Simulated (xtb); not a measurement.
## Run report: CH₅BF₂Si, geometry relaxation (part 1 of 4)

CH₅BF₂Si, SMILES FB(F)C[SiH3], computed with GFN1-xTB (xtb 6.7.1).

The atoms were displaced at random from an optimised geometry.

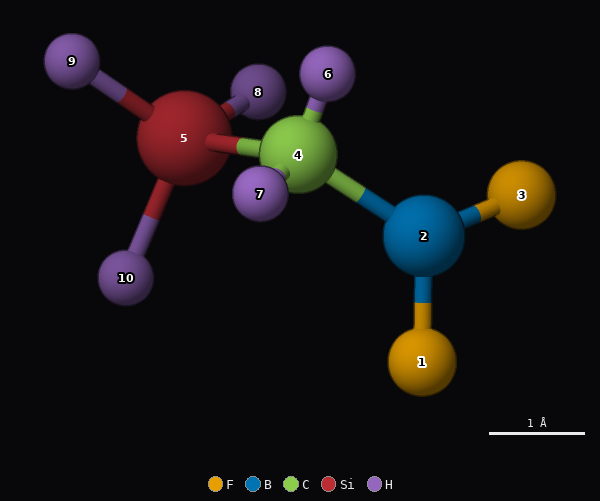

*The structure as given in the input (ball-and-stick view, seen at a tilt; atoms are numbered from 1 in the order of the input).*

Bond lengths as drawn: B–C 1.60 Å, B–F 1.29 to 1.33 Å, C–H 0.92 Å, C–Si 2.01 Å and H–Si 1.31 to 1.60 Å.

## The input (struc.xyz)
```
10

F      1.41158    -1.69184    -0.99506
B      0.12567    -1.37035    -0.89277
F     -0.50692    -2.39676    -0.44517
C     -0.37078     0.14737    -0.74810
Si    -0.08126     0.89616     1.08958
H     -1.28374     0.10889    -0.87322
H      0.07204     0.60851    -1.40276
H     -0.67732     0.04218     1.87848
H     -0.59448     2.35270     0.89856
H      1.50062     1.11186     1.06426
```

Run on 1 thread of Intel Xeon (Granite Rapids), 64 GiB of memory available, shared host.

Command:
```bash
xtb struc.xyz --opt tight --gfn 1 > out.txt
```

## The program's output
```
* xtb version 6.7.1
   ID    Z sym.   atoms
    1    9 F      1, 3
    2    5 B      2
    3    6 C      4
    4   14 Si     5
    5    1 H      6-10

           -------------------------------------------------
          |                Calculation Setup                |
           -------------------------------------------------

          program call               : xtb struc.xyz --opt tight --gfn 1
          coordinate file            : struc.xyz
          omp threads                :                     1

           -------------------------------------------------
          |                 G F N 1 - x T B                 |
           -------------------------------------------------

      * Hamiltonian:
        H0-scaling (s, p, d)           1.850000    2.250000    2.000000
        zeta-weighting                 0.000000
      * Dispersion:
        s8                             2.400000
        a1                             0.630000
        a2                             5.000000
        s9                             0.000000
      * Repulsion:
        kExp                           1.500000
        rExp                           1.000000
      * Coulomb:
        alpha                          2.000000
        third order                    atomic
        anisotropic                    false
      * Halogen bond correction:
        rad-scale                      1.300000
        damping                        0.440000

          ...................................................
          :                      SETUP                      :
          :.................................................:
          :  # basis functions                  36          :
          :  # atomic orbitals                  35          :
          :  # shells                           21          :
          :  # electrons                        30          :
          :  # halogen bonds                     0          :
          :  max. iterations                   250          :
          :  Hamiltonian                  GFN1-xTB          :
          :  restarted?                      false          :
          :  GBSA solvation                  false          :
          :  PC potential                    false          :
          :  electronic temp.          300.0000000     K    :
          :  accuracy                    1.0000000          :
          :  -> integral cutoff          0.2500000E+02      :
          :  -> integral neglect         0.1000000E-07      :
          :  -> SCF convergence          0.1000000E-05 Eh   :
          :  -> wf. convergence          0.2000000E-04 e    :
          :  Broyden damping             0.4000000          :
          :  net charge                          0          :
          :  unpaired electrons                  0          :
          ...................................................

 iter      E             dE          RMSdq      gap      omega  full diag
   1    -18.4957455 -0.184957E+02  0.795E+00    5.65       0.0  T
   2    -18.5793198 -0.835743E-01  0.432E+00    5.68       1.0  T
   3    -18.5798843 -0.564463E-03  0.115E+00    5.31       1.0  T
   4    -18.5803719 -0.487623E-03  0.642E-01    5.71       1.0  T
   5    -18.5831323 -0.276041E-02  0.340E-01    5.43       1.0  T
   6    -18.5843219 -0.118959E-02  0.497E-02    5.56       1.0  T
   7    -18.5843428 -0.208452E-04  0.132E-02    5.55       2.4  T
   8    -18.5843439 -0.114630E-05  0.425E-03    5.55       7.4  T
   9    -18.5843440 -0.148468E-06  0.131E-03    5.55      24.1  T
  10    -18.5843441 -0.138490E-07  0.305E-04    5.55     103.7  T
  11    -18.5843441 -0.902681E-09  0.434E-05    5.55     728.6  T
  12    -18.5843441 -0.918021E-11  0.292E-05    5.55    1082.3  T

   *** convergence criteria satisfied after 12 iterations ***

         #    Occupation            Energy/Eh            Energy/eV
      -------------------------------------------------------------
         1        2.0000           -0.8591739             -23.3793
       ...           ...                  ...                  ...
         9        2.0000           -0.5359961             -14.5852
        10        2.0000           -0.5315704             -14.4648
        11        2.0000           -0.5185623             -14.1108
        12        2.0000           -0.4960678             -13.4987
        13        2.0000           -0.4809135             -13.0863
        14        2.0000           -0.4668392             -12.7033
        15        2.0000           -0.4522515             -12.3064 (HOMO)
        16                         -0.2483260              -6.7573 (LUMO)
        17                         -0.2249920              -6.1223
        18                         -0.2060633              -5.6073
        19                         -0.1767093              -4.8085
        20                         -0.1125582              -3.0629
       ...                                ...                  ...
        35                          1.8964675              51.6055
      -------------------------------------------------------------
                  HL-Gap            0.2039255 Eh            5.5491 eV
             Fermi-level           -0.3502888 Eh           -9.5318 eV

 SCC (total)                   0 d,  0 h,  0 min,  0.006 sec
 SCC setup                      ...        0 min,  0.000 sec (  1.044%)
 Dispersion                     ...        0 min,  0.000 sec (  0.680%)
 classical contributions        ...        0 min,  0.000 sec (  0.202%)
 integral evaluation            ...        0 min,  0.001 sec ( 23.617%)
 iterations                     ...        0 min,  0.002 sec ( 30.548%)
 molecular gradient             ...        0 min,  0.003 sec ( 42.440%)
 printout                       ...        0 min,  0.000 sec (  1.372%)

         :::::::::::::::::::::::::::::::::::::::::::::::::::::
         ::                     SUMMARY                     ::
         :::::::::::::::::::::::::::::::::::::::::::::::::::::
         :: total energy             -18.371311258941 Eh    ::
         :: gradient norm              0.395755909696 Eh/a0 ::
         :: HOMO-LUMO gap              5.549095418397 eV    ::
         ::.................................................::
         :: SCC energy               -18.584344063608 Eh    ::
         :: -> electrostatic           0.042121093198 Eh    ::
         :: repulsion energy           0.215899230171 Eh    ::
         :: dispersion energy         -0.002866425503 Eh    ::
         :: halogen bond corr.         0.000000000000 Eh    ::
         :: add. restraining           0.000000000000 Eh    ::
         :: total charge              -0.000000000000 e     ::
         :::::::::::::::::::::::::::::::::::::::::::::::::::::

      -----------------------------------------------------------
     |                   =====================                   |
     |                        A N C O P T                        |
     |                   =====================                   |
     |               Approximate Normal Coordinate               |
     |                Rational Function Optimizer                |
      -----------------------------------------------------------
      -----------------------------------------------------------
     |                   =====================                   |
     |                        A N C O P T                        |
     |                   =====================                   |
     |               Approximate Normal Coordinate               |
     |                Rational Function Optimizer                |
      -----------------------------------------------------------

          ...................................................
          :                      SETUP                      :
          :.................................................:
          :   optimization level             tight          :
          :   max. optcycles                   200          :
          :   ANC micro-cycles                  20          :
          :   degrees of freedom                24          :
          :.................................................:
          :   RF solver                   davidson          :
          :   write xtbopt.log                true          :
          :   linear?                        false          :
          :   energy convergence         0.1000000E-05 Eh   :
          :   grad. convergence          0.8000000E-03 Eh/α :
          :   maxmium RF displ.          1.0000000          :
          :   Hlow (freq-cutoff)         0.1000000E-01      :
          :   Hmax (freq-cutoff)         5.0000000          :
          :   S6 in model hess.         20.0000000          :
          ...................................................

generating ANC from exact Hessian ...
Using Lindh-Hessian (1995)
 Shifting diagonal of input Hessian by    8.2981252114684174E-003
 Lowest  eigenvalues of input Hessian
    0.000000    0.000000    0.000000    0.000000    0.000000    0.000000
    0.010000    0.011079    0.013558    0.013887    0.018088    0.025717
    0.029231    0.047539    0.062234    0.079872    0.084966    0.105577
 Highest eigenvalues
    0.699776    0.991152    1.423517    1.603473    1.731656    1.854252

........................................................................
.............................. CYCLE    1 ..............................
........................................................................

 iter      E             dE          RMSdq      gap      omega  full diag
   1    -18.5843441 -0.185843E+02  0.727E-06    5.55       0.0  T
   2    -18.5843441 -0.486722E-12  0.880E-07    5.55   35930.0  T
   3    -18.5843441  0.142109E-13  0.244E-07    5.55  100000.0  T
     SCC iter.                  ...        0 min,  0.001 sec
     gradient                   ...        0 min,  0.003 sec
 * total energy  :   -18.3713113 Eh     change       -0.7972289E-11 Eh
   gradient norm :     0.3957558 Eh/α   predicted     0.0000000E+00 (-100.00%)
   displ. norm   :     0.4020663 α      lambda       -0.1296649E+00
   maximum displ.:     0.2104841 α      in ANC's #18, #21, #11, ...

........................................................................
.............................. CYCLE    2 ..............................
........................................................................

 iter      E             dE          RMSdq      gap      omega  full diag
   1    -18.5776578 -0.185777E+02  0.399E-01    5.81       0.0  T
   2    -18.5781186 -0.460831E-03  0.154E-01    5.88       1.0  T
   3    -18.5781370 -0.183616E-04  0.500E-02    5.89       1.0  T
   4    -18.5781383 -0.126561E-05  0.155E-02    5.89       2.0  T
   5    -18.5781384 -0.191216E-06  0.281E-03    5.89      11.3  T
   6    -18.5781385 -0.209347E-07  0.640E-04    5.89      49.4  T
   7    -18.5781385 -0.115694E-08  0.109E-04    5.89     290.2  T
   8    -18.5781385 -0.403482E-10  0.584E-06    5.89    5411.3  T
     SCC iter.                  ...        0 min,  0.001 sec
     gradient                   ...        0 min,  0.003 sec
 * total energy  :   -18.4473679 Eh     change       -0.7605664E-01 Eh
   gradient norm :     0.0974406 Eh/α   predicted    -0.7531314E-01 (  -0.98%)
   displ. norm   :     0.3364334 α      lambda       -0.1763552E-01
   maximum displ.:     0.2181450 α      in ANC's #7, #14, #11, ...

........................................................................
.............................. CYCLE    3 ..............................
........................................................................

 iter      E             dE          RMSdq      gap      omega  full diag
   1    -18.5805887 -0.185806E+02  0.195E-01    6.01       0.0  T
   2    -18.5808193 -0.230564E-03  0.638E-02    6.04       1.0  T
   3    -18.5808274 -0.809071E-05  0.243E-02    6.05       1.3  T
   4    -18.5808279 -0.466695E-06  0.680E-03    6.05       4.7  T
   5    -18.5808279 -0.388776E-07  0.167E-03    6.05      18.9  T
   6    -18.5808279 -0.508529E-08  0.681E-04    6.05      46.5  T
   7    -18.5808279 -0.140769E-09  0.148E-04    6.05     214.4  T
   8    -18.5808279 -0.455813E-10  0.858E-06    6.05    3687.6  T
     SCC iter.                  ...        0 min,  0.001 sec
     gradient                   ...        0 min,  0.003 sec
 * total energy  :   -18.4580599 Eh     change       -0.1069197E-01 Eh
   gradient norm :     0.0336345 Eh/α   predicted    -0.9815825E-02 (  -8.19%)
   displ. norm   :     0.1989346 α      lambda       -0.2496235E-02
   maximum displ.:     0.1229238 α      in ANC's #7, #6, #4, ...

........................................................................
.............................. CYCLE    4 ..............................
........................................................................

 iter      E             dE          RMSdq      gap      omega  full diag
   1    -18.5793498 -0.185793E+02  0.593E-02    6.11       0.0  T
   2    -18.5793642 -0.144206E-04  0.280E-02    6.11       1.1  T
   3    -18.5793653 -0.115558E-05  0.799E-03    6.11       4.0  T
   4    -18.5793654 -0.297183E-07  0.244E-03    6.11      12.9  T
   5    -18.5793654 -0.777960E-08  0.535E-04    6.11      59.1  T
   6    -18.5793654 -0.867605E-09  0.963E-05    6.11     328.3  T
   7    -18.5793654 -0.119265E-10  0.197E-05    6.11    1604.3  T
     SCC iter.                  ...        0 min,  0.001 sec
     gradient                   ...        0 min,  0.003 sec
 * total energy  :   -18.4592323 Eh     change       -0.1172467E-02 Eh
   gradient norm :     0.0122918 Eh/α   predicted    -0.1297514E-02 (  10.67%)
   displ. norm   :     0.0708762 α      lambda       -0.3571505E-03
   maximum displ.:     0.0394227 α      in ANC's #3, #6, #2, ...

........................................................................
.............................. CYCLE    5 ..............................
........................................................................

 iter      E             dE          RMSdq      gap      omega  full diag
   1    -18.5778480 -0.185778E+02  0.189E-02    6.09       0.0  T
   2    -18.5778507 -0.272276E-05  0.744E-03    6.09       4.3  T
   3    -18.5778509 -0.134152E-06  0.313E-03    6.09      10.1  T
   4    -18.5778509 -0.798666E-08  0.950E-04    6.09      33.3  T
   5    -18.5778509 -0.834497E-09  0.195E-04    6.09     162.4  T
   6    -18.5778509 -0.119350E-09  0.693E-05    6.09     456.2  T
     SCC iter.                  ...        0 min,  0.001 sec
     gradient                   ...        0 min,  0.003 sec
 * total energy  :   -18.4594460 Eh     change       -0.2136941E-03 Eh
   gradient norm :     0.0082915 Eh/α   predicted    -0.1794744E-03 ( -16.01%)
   displ. norm   :     0.0483114 α      lambda       -0.1686555E-03
   maximum displ.:     0.0296311 α      in ANC's #5, #7, #4, ...

........................................................................
.............................. CYCLE    6 ..............................
........................................................................
```

The xtb run behind this (10 atoms in its input) took 0.12 s of wall time on one thread of Intel Xeon 6975P-C (Granite Rapids). The machine was shared with other jobs.
